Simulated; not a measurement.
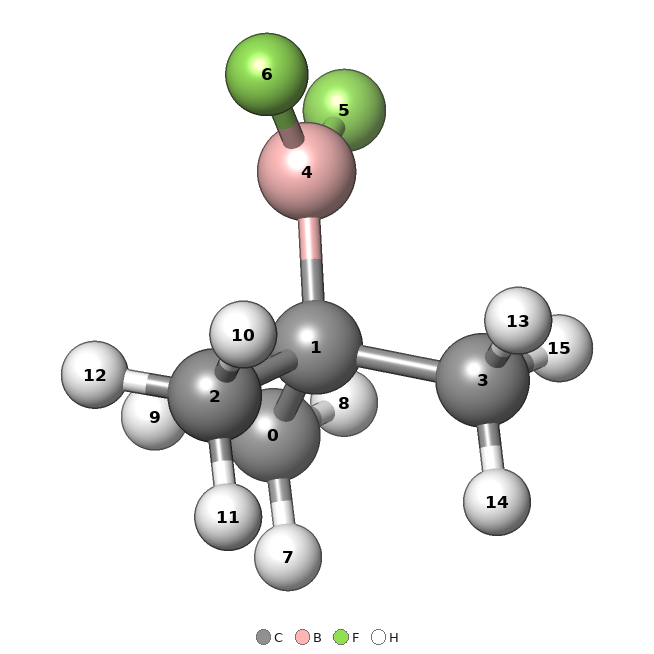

The picture shows the input geometry. Atoms are numbered from 0, in the order of the input.

The calculation was set up as follows.

```yaml
crystal:
  periodic: [false, false, false]
  atoms:
    - {symbol: C, position_ang: [0.284348, 0.774561, 1.276640]}
    - {symbol: C, position_ang: [0.031758, 0.058134, -0.050448]}
    - {symbol: C, position_ang: [1.131139, -0.968679, -0.315112]}
    - {symbol: C, position_ang: [-1.328828, -0.659801, 0.016973]}
    - {symbol: B, position_ang: [-0.087475, 1.089247, -1.229484]}
    - {symbol: F, position_ang: [-0.650214, 2.276626, -1.065810]}
    - {symbol: F, position_ang: [0.314970, 0.813219, -2.459840]}
    - {symbol: H, position_ang: [0.292657, 0.050633, 2.097783]}
    - {symbol: H, position_ang: [-0.489713, 1.515141, 1.488676]}
    - {symbol: H, position_ang: [1.249298, 1.288746, 1.280235]}
    - {symbol: H, position_ang: [0.970088, -1.498365, -1.256514]}
    - {symbol: H, position_ang: [1.154824, -1.710748, 0.489269]}
    - {symbol: H, position_ang: [2.117594, -0.499875, -0.362293]}
    - {symbol: H, position_ang: [-1.551795, -1.197445, -0.908785]}
    - {symbol: H, position_ang: [-1.314924, -1.392739, 0.830332]}
    - {symbol: H, position_ang: [-2.146726, 0.038644, 0.212681]}
basis:
  gaussian: {orbitals: def2-SVP}
hamiltonian: {xc: {name: PBE}, dispersion: d3bjatm}
md: {timestep: 1 fs, n_steps: 20, ensemble: nvt_nose_hoover, temperature: 300, initial_velocities: maxwell_boltzmann, seed: 316}
```

It was started with:

```sh
dft run in.yaml --threads 4 --pin off --events-out ev --progress --plain --max-ram 11315MiB
```

Output (its end):

```
mean field -10388.17484065 eV, -381.7583840360 hartree, gradient 2.4e-5 eV, S^2 0.000000; 1 other end points of the search recorded, 0 dependent functions left out
the calculation of the forces begins
reference -10388.17487657 eV, -381.7583853560 hartree; 28, 28 occupied and 115, 115 virtual orbitals, 1604 factors
md step    20: t =    20.00 fs  T =   151.1 K  F+E_penalty+E_count = -10388.52762718 eV  E_kin = 0.273407 eV  conserved = -10388.25887824 eV  (30 SCF iters, 3 dispersion substeps)
Total energy: -10388.52766310 eV, -381.7713500220 hartree
Atom 0 at     0.349460     0.786521     1.275567 Å, force    -0.329029    -0.040853    -0.327405 eV/Å
Atom 1 at     0.004650     0.081021    -0.018806 Å, force     1.179550    -1.174741    -2.041873 eV/Å
Atom 2 at     1.124837    -1.019156    -0.407756 Å, force    -1.080584    -0.047878     2.256734 eV/Å
Atom 3 at    -1.370684    -0.625969     0.028680 Å, force     1.156269     0.354467     1.786837 eV/Å
Atom 4 at    -0.103548     1.104073    -1.228896 Å, force    -0.127196    -0.094294     0.948964 eV/Å
Atom 5 at    -0.762806     2.270499    -1.085025 Å, force     0.288027    -0.343807    -0.392329 eV/Å
Atom 6 at     0.437430     0.796231    -2.397795 Å, force    -0.079776     0.401515    -0.588120 eV/Å
Atom 7 at     0.366315     0.020516     2.048665 Å, force     0.245516    -0.290761     0.811690 eV/Å
Atom 8 at    -0.440657     1.506835     1.529713 Å, force    -0.133251     0.311777     0.163645 eV/Å
Atom 9 at     1.315622     1.314999     1.216762 Å, force     0.157558     0.012677     0.119725 eV/Å
Atom 10 at     0.850024    -1.607006    -1.299624 Å, force    -0.066832     0.026749    -0.106673 eV/Å
Atom 11 at     1.221712    -1.765653     0.504557 Å, force    -0.002738     1.112624    -1.448621 eV/Å
Atom 12 at     2.085649    -0.516049    -0.577817 Å, force     0.387620    -0.047431    -0.008098 eV/Å
Atom 13 at    -1.622510    -1.117069    -0.897680 Å, force    -0.237763    -0.557975    -0.765987 eV/Å
Atom 14 at    -1.310518    -1.360771     0.894150 Å, force    -0.471037     0.355255    -0.660442 eV/Å
Atom 15 at    -2.076959     0.177975     0.239259 Å, force    -0.886333     0.022676     0.251953 eV/Å
Dipole moment:     0.000070    -0.152093     0.171412 e Å
```

The run converged.

Time and hardware: a run of the calculation behind this (16 atoms in its input) took 40 s on 4 threads of Arm Neoverse V1. The host was shared, so the time is rough. The program was a development build.
